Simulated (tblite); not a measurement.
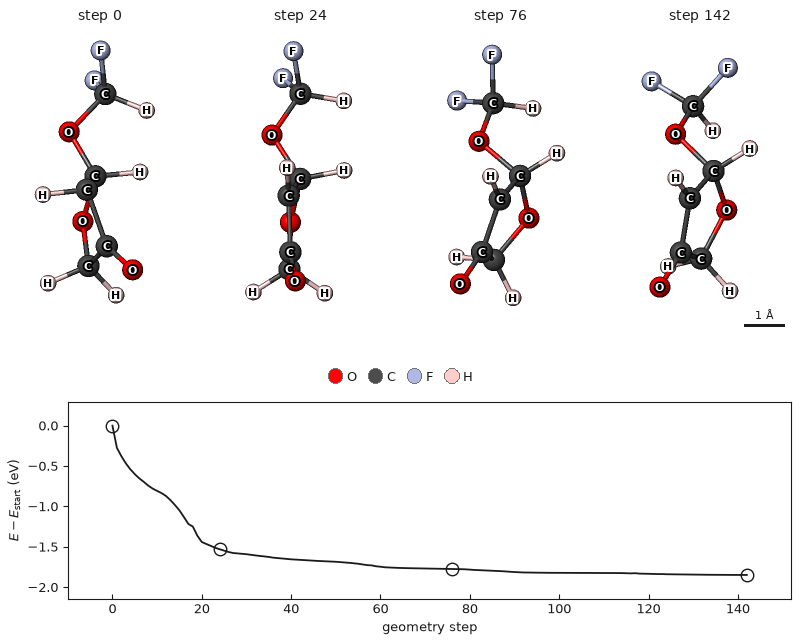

Frames of a relaxation of C$_{5}$H$_{5}$F$_{2}$O$_{3}$ (multiplicity 2), marked on the history of the run. A ball-and-stick model, seen from a free direction.

These are results of GFN2-xTB geometry optimisation, gas phase (tblite), not measurements. 

> Describe the path.

The largest move after the best rigid fit is that of an O atom, 1.90 Å. Largest moves by element: O 1.90 Å, H 1.52 Å, F 1.19 Å, C 0.68 Å. Near-neighbour distances that change, for instance: C–C 1.509 → 1.425 Å, C–O 1.369 → 1.433 Å, C–F 1.382 → 1.334 Å, C–H 1.118 → 1.072 Å. Among the angles between lasting bonds that change: C–C–H 103.2° → 126.6°, C–C–H 106.5° → 123.7°, C–C–C 98.0° → 108.8°. Among other motions, torsion angles change about C–O by about 60°, C–O by about 45°. The energy falls by 1.848 eV in 142 geometry steps. From step 0 to 24: an H atom moves most (1.45 Å), energy −1.530 eV. From step 24 to 76: O and H atoms move most (0.97 Å), energy −0.244 eV. From step 76 to 142: an F atom moves most (1.03 Å), energy −0.074 eV.

| step | E − E(0), eV |
| --- | --- |
| 0 | 0.0000 |
| 1 | -0.2756 |
| 2 | -0.3784 |
| 3 | -0.4669 |
| 4 | -0.5400 |
| 5 | -0.6002 |
| 6 | -0.6525 |
| 7 | -0.6950 |
| 8 | -0.7419 |
| 9 | -0.7792 |
| 10 | -0.8081 |
| 17 | -1.2172 |
| 24 | -1.5300 |
| 31 | -1.5990 |
| 38 | -1.6448 |
| 45 | -1.6713 |
| 52 | -1.6933 |
| 59 | -1.7409 |
| 66 | -1.7641 |
| 73 | -1.7701 |
| 79 | -1.7784 |
| 86 | -1.7973 |
| 93 | -1.8179 |
| 100 | -1.8220 |
| 107 | -1.8223 |
| 114 | -1.8251 |
| 121 | -1.8358 |
| 128 | -1.8424 |
| 135 | -1.8466 |
| 142 | -1.8481 |

The GFN2-xTB geometry optimisation behind this (15 atoms in its input) took 0.93 s of wall time on one thread of Arm Neoverse V1, with a peak memory of 0.17 GiB. The host was shared, so the time is rough.
